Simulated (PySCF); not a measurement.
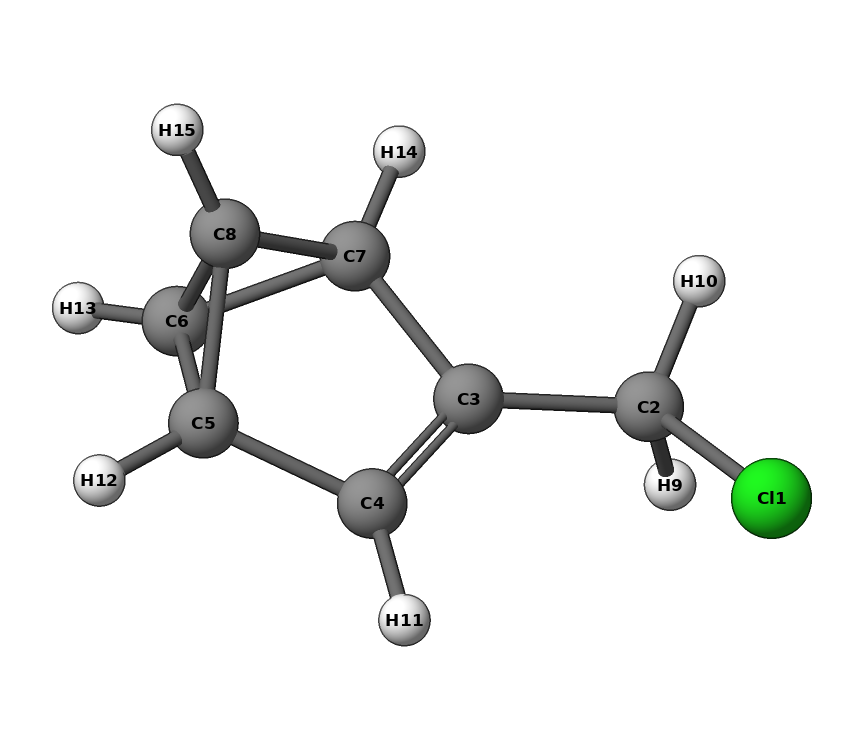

The questions are on isotropic NMR shieldings of the C atoms. Geometry: an image of a reaction path computed with GFN2-xTB, not a minimum. Method: GIAO PBE0/pcSseg-1 NMR shielding, non-relativistic, gas phase (PySCF 2.14.0).

List the isotropic NMR shieldings of the C atoms.

| atom | σ (ppm) |
| --- | --- |
| C2 | 140.0 |
| C3 | 31.4 |
| C4 | 44.7 |
| C5 | 147.2 |
| C6 | 135.3 |
| C7 | 145.1 |
| C8 | 129.5 |

Time and hardware: the PBE0/pcSseg-1 NMR shielding run behind this (15 atoms in its input) took 11 s of wall time on one thread of AMD EPYC 9R45, with a peak memory of 0.84 GiB. The host was shared with other jobs.
